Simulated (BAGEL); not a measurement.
# AlSiH4SO (SMILES [SiH3][O][Al][SH]) at UHF/STO-3G (density fitting with qzvpp-jkfit)

Aim: the vertical doublet–quartet gap of AlSiH4SO at UHF/STO-3G (density fitting with qzvpp-jkfit), from 2 runs. 

The results are computed with BAGEL 1.2.2.

31 further runs of the same task are left out: 31 set aside as unsound or not needed.

### Step 1. The structure to begin with

AlSiH4SO has 8 atoms, charge 0, and is taken as a doublet. SMILES: `[SiH3][O][Al][SH]`. The coordinates come from a PBE0-D4/def2-TZVP relaxation. This is one conformer, not always the lowest.

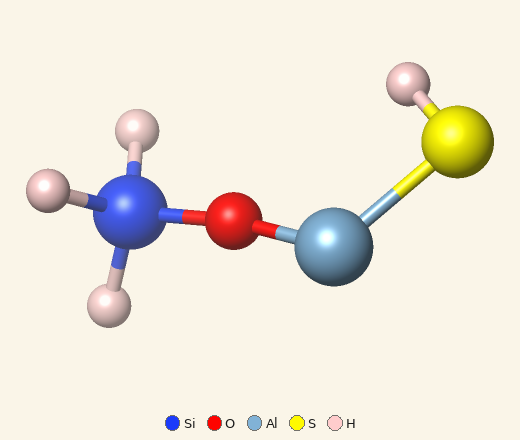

The structure, seen from a chosen angle (silicon blue, oxygen red, aluminium light blue, sulfur yellow, hydrogen pink).

### Step 2. The energy at UHF/STO-3G (density fitting with qzvpp-jkfit)

hf.json

```json
{ "bagel": [

{
  "title": "molecule",
  "basis": "sto-3g",
  "df_basis": "qzvpp-jkfit",
  "angstrom": "true",
  "geometry": [
    { "atom": "Si", "xyz": [   -0.153900,    1.473700,   -0.237300 ] },
    { "atom": "O", "xyz": [    0.275800,    0.039900,    0.401500 ] },
    { "atom": "Al", "xyz": [    0.821700,   -1.305500,    1.256700 ] },
    { "atom": "S", "xyz": [    0.335700,   -3.294000,    0.439800 ] },
    { "atom": "H", "xyz": [   -1.124000,    1.261000,   -1.343900 ] },
    { "atom": "H", "xyz": [   -0.788200,    2.330800,    0.799100 ] },
    { "atom": "H", "xyz": [    1.042900,    2.173300,   -0.774500 ] },
    { "atom": "H", "xyz": [   -0.317600,   -2.736300,   -0.597200 ] }
  ]
},
{ "title": "uhf", "nopen": 1 },
{ "title": "print", "file": "orbitals.molden", "orbitals": "true" }

]}
```

The run is started by

```console
$ BAGEL_NUM_THREADS=1 BAGEL hf.json > hf.out
```

The log of the run:

```text
* using 1 threads per process

  ===============================================================
  ===============================================================

  *** Geometry ***

  { "atom" : "Si", "xyz" : [     -0.290829,      2.784889,     -0.448432 ] },
  { "atom" : "O", "xyz" : [      0.521186,      0.075400,      0.758725 ] },
  { "atom" : "Al", "xyz" : [      1.552788,     -2.467037,      2.374819 ] },
  { "atom" : "S", "xyz" : [      0.634381,     -6.224758,      0.831102 ] },
  { "atom" : "H", "xyz" : [     -2.124052,      2.382945,     -2.539603 ] },
  { "atom" : "H", "xyz" : [     -1.489482,      4.404574,      1.510080 ] },
  { "atom" : "H", "xyz" : [      1.970795,      4.106942,     -1.463593 ] },
  { "atom" : "H", "xyz" : [     -0.600177,     -5.170858,     -1.128544 ] },

  Number of auxiliary basis functions:      533

  Since a DF basis is specified, we compute 2- and 3-index integrals:
    o Being stored without compression. Storage requirement is 0.006 GB

  Number of basis functions:       36
  Number of electrons      :       55

    * METHOD: MOLECULE                             0.22

  *** Open-shell HF ***

  === Nuclear Repulsion ===
   235.6961669226

      * DIIS with orbital gradients will be used.

  === UHF iteration (sto-3g) ===
      0       -993.88167456          0.02751961           0.06
      1       -993.98047895          0.01113440           0.05
      2       -993.99464292          0.00463188           0.05
      3       -993.99754810          0.00088236           0.05
      4       -993.99822205          0.00026443           0.05
      5       -993.99830614          0.00009321           0.07
      6       -993.99832459          0.00002876           0.07
      7       -993.99832758          0.00001132           0.07
      8       -993.99832813          0.00000279           0.08
      9       -993.99832815          0.00000122           0.06
     10       -993.99832816          0.00000039           0.06
     11       -993.99832816          0.00000015           0.06
     12       -993.99832816          0.00000004           0.06
     13       -993.99832816          0.00000001           0.06
     14       -993.99832816          0.00000001           0.06
    * SCF iteration converged.

    * S^2 (UHF) is 0.7580

    * Permanent dipole moment:
           (   -0.397088,    -0.606711,    -0.652382) a.u.

    * METHOD: UHF                                  1.05

    * METHOD: PRINT                                0.00

  ===============================================================
```

Wall time 1.6 s (1 thread of Intel Xeon 6975P-C (Granite Rapids), shared host); peak memory 0.078 GiB.

### Step 3. The quartet

input.json

```json
{ "bagel": [

{
  "title": "molecule",
  "basis": "sto-3g",
  "df_basis": "qzvpp-jkfit",
  "angstrom": true,
  "geometry": [
    { "atom": "Si", "xyz": [      -0.153900,       1.473700,      -0.237300 ] },
    { "atom": "O", "xyz": [       0.275800,       0.039900,       0.401500 ] },
    { "atom": "Al", "xyz": [       0.821700,      -1.305500,       1.256700 ] },
    { "atom": "S", "xyz": [       0.335700,      -3.294000,       0.439800 ] },
    { "atom": "H", "xyz": [      -1.124000,       1.261000,      -1.343900 ] },
    { "atom": "H", "xyz": [      -0.788200,       2.330800,       0.799100 ] },
    { "atom": "H", "xyz": [       1.042900,       2.173300,      -0.774500 ] },
    { "atom": "H", "xyz": [      -0.317600,      -2.736300,      -0.597200 ] }
  ]
},

{
  "title": "uhf",
  "charge": 0,
  "nopen": 3
},

{
  "title": "print",
  "file": "orbitals.molden",
  "orbitals": true
}

]}
```

The run is started by

```console
$ BAGEL_NUM_THREADS=1 BAGEL input.json > input.out
```

The log of the run:

```text
* using 1 threads per process

  ===============================================================
  ===============================================================

  *** Geometry ***

  { "atom" : "Si", "xyz" : [     -0.290829,      2.784889,     -0.448432 ] },
  { "atom" : "O", "xyz" : [      0.521186,      0.075400,      0.758725 ] },
  { "atom" : "Al", "xyz" : [      1.552788,     -2.467037,      2.374819 ] },
  { "atom" : "S", "xyz" : [      0.634381,     -6.224758,      0.831102 ] },
  { "atom" : "H", "xyz" : [     -2.124052,      2.382945,     -2.539603 ] },
  { "atom" : "H", "xyz" : [     -1.489482,      4.404574,      1.510080 ] },
  { "atom" : "H", "xyz" : [      1.970795,      4.106942,     -1.463593 ] },
  { "atom" : "H", "xyz" : [     -0.600177,     -5.170858,     -1.128544 ] },

  Number of auxiliary basis functions:      533

  Since a DF basis is specified, we compute 2- and 3-index integrals:
    o Being stored without compression. Storage requirement is 0.006 GB

  Number of basis functions:       36
  Number of electrons      :       55

    * METHOD: MOLECULE                             0.26

  *** Open-shell HF ***

  === Nuclear Repulsion ===
   235.6961669226

      * DIIS with orbital gradients will be used.

  === UHF iteration (sto-3g) ===
      0       -993.62332891          0.02733493           0.07
      1       -993.73739983          0.01222662           0.05
      2       -993.75854042          0.00523331           0.07
      3       -993.76248006          0.00118479           0.07
      4       -993.76344962          0.00022255           0.08
      5       -993.76350704          0.00006268           0.08
      6       -993.76351317          0.00001356           0.08
      7       -993.76351404          0.00000415           0.07
      8       -993.76351428          0.00000180           0.08
      9       -993.76351437          0.00000070           0.06
     10       -993.76351438          0.00000035           0.06
     11       -993.76351438          0.00000015           0.06
     12       -993.76351438          0.00000010           0.06
     13       -993.76351438          0.00000008           0.07
     14       -993.76351438          0.00000005           0.06
     15       -993.76351438          0.00000002           0.06
     16       -993.76351438          0.00000001           0.06
    * SCF iteration converged.

    * S^2 (UHF) is 3.7555

    * Permanent dipole moment:
           (    0.066716,     1.989181,     0.138157) a.u.

    * METHOD: UHF                                  1.28

    * METHOD: PRINT                                0.00

  ===============================================================
```

Wall time 1.9 s (1 thread of Intel Xeon 6975P-C (Granite Rapids), shared host); peak memory 0.078 GiB.

### Step 4. What came out

Level: UHF/STO-3G (density fitting with qzvpp-jkfit).

| quantity | value |
| --- | --- |
| doublet: total energy | -993.99833 Eh |
| doublet: dipole moment | 2.48 D |
| doublet: ⟨S²⟩ | 0.758 |
| quartet: total energy | -993.76351 Eh |
| quartet: dipole moment | 5.07 D |
| quartet: ⟨S²⟩ | 3.756 |
| vertical energy of the quartet above the doublet | 6.390 eV |

At this shape the quartet lies 6.39 eV (617 kJ/mol) above the doublet. In a minimal basis such a difference can be off by several eV, whatever the method.
